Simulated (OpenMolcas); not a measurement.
Ce³⁺ complex: multiconfigurational calculation

Ce³⁺ with 8 ligands (F; cube, 2.45 Å), neutralised by 8 outer point charges of +0.62 e, whose field is part of the energies. Computed at this level: state-averaged CASSCF, active space 1 electron in the shell 4f, basis ANO-RCC-VDZP on the metal and ANO-RCC-VDZP on the ligands, DKH2 scalar Hamiltonian, spin-orbit coupling by RASSI with atomic mean-field integrals (OpenMolcas).

Results in brief:

- outcome: converged
- energy of the lowest spin-free term: −9651.80093 hartree
- energy of the lowest spin-orbit level: −9651.80706 hartree
- largest spread among components of a term: 0.0 cm⁻¹
- hardware: 1 thread of AMD EPYC (Zen 5), 16 GiB of memory available, shared host
- wall time: 12 s
- peak memory: 0.6 GiB

Notes:

Limits: distances are set from ionic radii, not optimised.

The input:
```
&GATEWAY
Coord
9

Ce 0.0 0.0 0.0
F 1.414508 1.414508 1.414508
F 1.414508 1.414508 -1.414508
F 1.414508 -1.414508 1.414508
F 1.414508 -1.414508 -1.414508
F -1.414508 1.414508 1.414508
F -1.414508 1.414508 -1.414508
F -1.414508 -1.414508 1.414508
F -1.414508 -1.414508 -1.414508
Basis=Ce.ANO-RCC-VDZP,F.ANO-RCC-VDZP
Group=XYZ
NoMove
AngMom=0.0 0.0 0.0
AMFI
RICD
XField
4 Angstrom 0
2.915619 2.915619 2.915619 0.625000
2.915619 2.915619 -2.915619 0.625000
2.915619 -2.915619 2.915619 0.625000
2.915619 -2.915619 -2.915619 0.625000
&SEWARD
&RASSCF
FileOrb=start.orb
Symmetry=2
Spin=2
nActEl=1 0 0
Inactive=35 32
Ras2=0 7
CIRoot=7 7 1
SDav=7
CIMx=300
Iter=150 100
PrWF=0.3
OrbListing=Nothing
MaxOrb=0
LevShft=1.0
>>> COPY $Project.JobIph JOB001
&RASSI
NrOfJobIphs=1 7
1 2 3 4 5 6 7
IphNames
JOB001
EJob
SpinOrbit
DIPRint=1.0
SOCoupling=1000.0
Subsets=2
Property=9
'ANGMOM' 1 'ANGMOM' 2 'ANGMOM' 3 'MLTPL  1' 1 'MLTPL  1' 2 'MLTPL  1' 3
'AMFI' 1 'AMFI' 2 'AMFI' 3
SOProperty=3
'ANGMOM' 1 'ANGMOM' 2 'ANGMOM' 3
```

The file start.orb holds starting orbitals from an earlier step. A driver script formed the levels outside the program, from RASSI's spin-orbit matrix and the active-space energies, averaged over the components of each term or state.

Launched with:
```bash
OMP_NUM_THREADS=1 MOLCAS_MEM=2457 MOLCAS_PROJECT=a pymolcas a.inp > a.log  # once for each step of the input, in one work folder
```

The program's output (extracts):
```
--- SEWARD ---
Basis set label: CE.ANO-RCC...7S6P4D2F1G.

      Electronic valence basis set:
      ------------------
      Associated Effective Charge  58.000000 au
      Associated Actual Charge     58.000000 au
      Nuclear Model: Point charge

      Shell  nPrim  nBasis  Cartesian Spherical Contaminant
         s      25       7        X
         p      22       6        X
         d      15       4                 X
         f      11       2                 X
         g       4       1                 X
                  Relativistic Douglas-Kroll-Hess integrals:
                    - DKH order of Hamiltonian: 2
                    - DKH order of Properties : 0
                  Atomic mean-field integrals
--- RASSCF ---
Wave function specifications:
      -----------------------------

      Number of closed shell electrons         134
      Number of electrons in active shells       1
      Max number of holes in RAS1 space          0
      Max nr of electrons in RAS3 space          0
      Number of inactive orbitals               67
      Number of active orbitals                  7
      Number of secondary orbitals             106
      Spin quantum number                      0.5
      State symmetry                             2
Orbital specifications:
      -----------------------

      Symmetry species                           1   2
                                                ag  au
      Frozen orbitals                            0   0
      Inactive orbitals                         35  32
      Active orbitals                            0   7
      RAS1 orbitals                              0   0
      RAS2 orbitals                              0   7
      RAS3 orbitals                              0   0
      Secondary orbitals                        57  49
      Deleted orbitals                           0   0
      Number of basis functions                 92  88
      Number of CSFs                             7
      Number of root(s) required                 7
      Iter CI   SX   CI       RASSCF       Energy    max ROT     max BLB   max BLB  Level Ln srch  Step   QN
          iter iter root      energy       change     param      element    value   shift minimum  type update
 Nr of preliminary CI iterations:   1
      Total energies have been shifted. Add                -9000.00 au
        1   1    9    0  -650.73496812    0.00E+00  -5.69E-02   25  72 2 -3.57E-01*  0.91   0.00    SX    NO
        2   1   10    0  -651.69777803   -9.63E-01* -1.48E-02   17  56 2 -7.25E-02*  1.00   0.00    SX    NO
        3   1    9    0  -651.77741883   -7.96E-02* -6.18E-03   29  80 2  4.22E-02*  1.04   0.00    SX    NO
        4   1    9    0  -651.79129683   -1.39E-02* -3.70E-03   14  53 2  1.72E-02*  1.05   0.00    SX    NO
        5   1    8    0  -651.79621454   -4.92E-03*  5.14E-03   30  36 1 -8.74E-03*  1.06   2.50    LS   YES
        6   1    8    0  -651.79924216   -3.03E-03* -1.35E-03   29  80 2 -5.67E-03*  1.07   1.18    QN   YES
        7   1    8    0  -651.79971289   -4.71E-04* -1.07E-03   29  80 2 -4.22E-03*  1.06   1.81    LS   YES
        8   1    7    0  -651.79983057   -1.18E-04* -6.15E-04   14  53 2 -3.12E-03*  1.06   1.02    QN   YES
        9   1    7    0  -651.79992884   -9.83E-05*  3.89E-04   12  52 2 -1.10E-03*  1.06   1.64    LS   YES
       10   1    7    0  -651.79994638   -1.75E-05*  2.69E-04   29  80 2  1.50E-03*  1.06   1.01    QN   YES
       11   1    7    0  -651.79996046   -1.41E-05*  3.05E-04   29  80 2  7.93E-04*  1.06   2.14    LS   YES
       12   1    6    0  -651.79996606   -5.61E-06*  1.07E-04   15  56 1  2.37E-04*  1.06   1.01    QN   YES
       13   1    6    0  -651.79996669   -6.28E-07*  1.37E-04   11  48 2  1.05E-04*  1.06   2.29    LS   YES
       14   1    6    0  -651.79996677   -8.26E-08*  5.55E-05   13  53 2 -1.56E-04*  1.06   0.60    LS   YES
       15   1    5    0  -651.79996684   -6.55E-08* -2.01E-05   13  53 2 -8.51E-05   1.06   0.98    QN   YES
       16   1    5    0  -651.79996688   -4.01E-08* -3.02E-05   12  49 2  2.79E-05   1.06   2.50    LS   YES
       17   1    5    0  -651.79996686    1.95E-08* -1.51E-05   13  53 2  8.39E-05   1.06   0.29    LS   YES
       18   1    5    0  -651.79996688   -2.40E-08* -4.28E-06   13  53 2  3.32E-05   1.06   1.13    QN   YES
       19   1    4    0  -651.79996689   -1.11E-09   2.80E-06   13  53 2  9.20E-06   1.06   0.37    QN   YES
      Convergence after 19 iterations
       20   1    4    0  -651.79996688    1.42E-09   2.80E-06   12  36 2  3.71E-06   1.06   0.37    QN   YES
      Natural orbitals and occupation numbers for root  1
      sym 2:   0.000000   0.000000   0.000000   1.000000   0.000000   0.000000   0.000000
      Natural orbitals and occupation numbers for root  2
      sym 2:   0.000000   0.000000   0.000000   1.000000   0.000000  -0.000000  -0.000000
      Natural orbitals and occupation numbers for root  3
      sym 2:   0.000000   0.000000   0.000000   0.000000   1.000000   0.000000  -0.000000
::    RASSCF root number  1 Total energy:  -9651.80092776
::    RASSCF root number  2 Total energy:  -9651.80092776
::    RASSCF root number  3 Total energy:  -9651.80092776
::    RASSCF root number  4 Total energy:  -9651.80084633
::    RASSCF root number  5 Total energy:  -9651.80084633
::    RASSCF root number  6 Total energy:  -9651.80084633
::    RASSCF root number  7 Total energy:  -9651.79444590
--- RASSI ---
SPIN-FREE ENERGIES:
  (Shifted by EMIN (a.u.) =      -9651.8009277632)

 SF State       Relative EMIN(au)   Rel lowest level(eV)    D:o, cm**(-1)

     1             0.0000000000        0.0000000000              0.0000
     2             0.0000000000        0.0000000000              0.0000
     3             0.0000000000        0.0000000000              0.0000
     4             0.0000814287        0.0022157883             17.8715
     5             0.0000814287        0.0022157883             17.8715
     6             0.0000814287        0.0022157883             17.8715
     7             0.0064818644        0.1763805166           1422.6048
     Dipole printing threshold changed to   1.00000000E+00
Eigenvalues of complex Hamiltonian:
   -----------------------------------
  (Shifted by EMIN (a.u.) =      -9651.8009277632)

 SO State       Relative EMIN(au)   Rel lowest level(eV)    D:o, cm**(-1)

     1            -0.0061346679        0.0000000003              0.0000
     2            -0.0061346679        0.0000000003              0.0000
     3            -0.0061346679        0.0000000000              0.0000
     4            -0.0061346679        0.0000000000              0.0000
     5            -0.0042705752        0.0507245458            409.1211
     6            -0.0042705752        0.0507245458            409.1211
     7             0.0046868865        0.2944694961           2375.0567
     8             0.0046868865        0.2944694965           2375.0567
     9             0.0046868865        0.2944694965           2375.0567
    10             0.0046868865        0.2944694961           2375.0567
    11             0.0046919655        0.2946077041           2376.1714
    12             0.0046919655        0.2946077041           2376.1714
    13             0.0092003232        0.4172863659           3365.6415
    14             0.0092003232        0.4172863659           3365.6415
Weights of the five most important spin-orbit-free states for each spin-orbit state.

 SO State  Total energy (au)           Spin-free states, spin, and weights
 -------------------------------------------------------------------------------------------------------
    1        -0.006135       6 0.5  0.3602    1 0.5  0.1687    4 0.5  0.1531    2 0.5  0.1400    5 0.5  0.1253
    2        -0.006135       6 0.5  0.3602    1 0.5  0.1687    4 0.5  0.1531    2 0.5  0.1400    5 0.5  0.1253
    3        -0.006135       5 0.5  0.3004    4 0.5  0.2727    3 0.5  0.1882    2 0.5  0.1010    1 0.5  0.0722
    4        -0.006135       5 0.5  0.3004    4 0.5  0.2727    3 0.5  0.1882    2 0.5  0.1010    1 0.5  0.0722
    5        -0.004271       3 0.5  0.2661    2 0.5  0.2661    1 0.5  0.2661    7 0.5  0.2018    4 0.5  0.0000
    6        -0.004271       3 0.5  0.2661    2 0.5  0.2661    1 0.5  0.2661    7 0.5  0.2018    4 0.5  0.0000
    7         0.004687       3 0.5  0.2545    6 0.5  0.2337    2 0.5  0.1941    1 0.5  0.1900    5 0.5  0.0642
    8         0.004687       1 0.5  0.2409    2 0.5  0.2267    5 0.5  0.1785    4 0.5  0.1760    3 0.5  0.1710
    9         0.004687       1 0.5  0.2352    2 0.5  0.2304    5 0.5  0.1782    4 0.5  0.1764    3 0.5  0.1730
   10         0.004687       3 0.5  0.2530    6 0.5  0.2346    2 0.5  0.2002    1 0.5  0.1853    4 0.5  0.0659
   11         0.004692       6 0.5  0.3333    4 0.5  0.3333    5 0.5  0.3333    2 0.5  0.0000    1 0.5  0.0000
   12         0.004692       6 0.5  0.3333    4 0.5  0.3333    5 0.5  0.3333    2 0.5  0.0000    1 0.5  0.0000
```

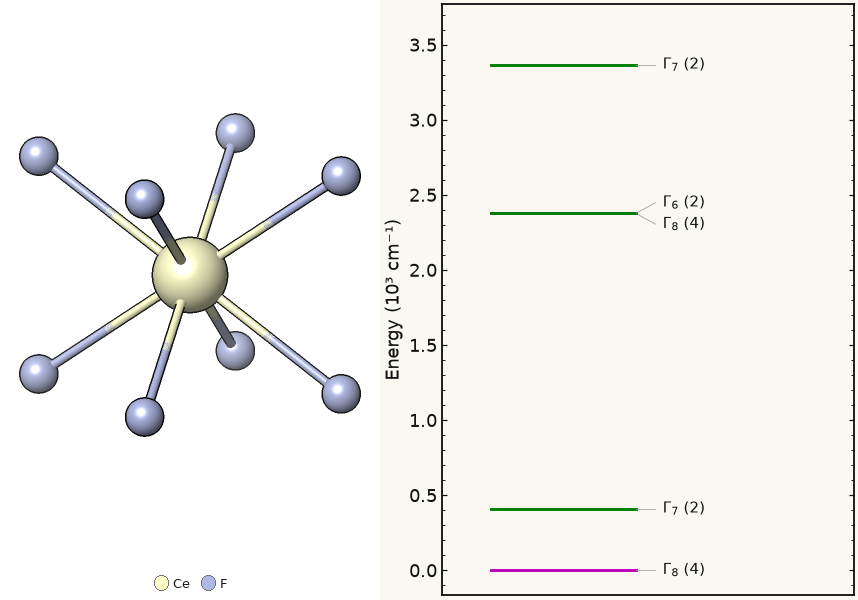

Ce³⁺ (4f) with 8 ligands, F⁻, at 2.45 Å (arrangement: cube, Oh), neutralised by outer point charges of +0.62 e, and its levels. Labels give the representation in O, Td, D4 or D3 as the site allows (double group for half-integer spin) where it could be assigned and, in brackets, the degeneracy; spin-free states, where drawn, share the zero of the spin-orbit levels. The ground level is Γ₈, 4-fold degenerate, 100 % from states of spin multiplicity 2, effective J = 2.50, with |mJ| = 1/2 the largest share (50 %). The next level lies at 409 cm⁻¹ (Γ₇). The lowest J multiplet spreads over 409 cm⁻¹. The active orbitals hold 99 to 100 % metal character (Löwdin), and the Mulliken charge of the metal is +2.48.
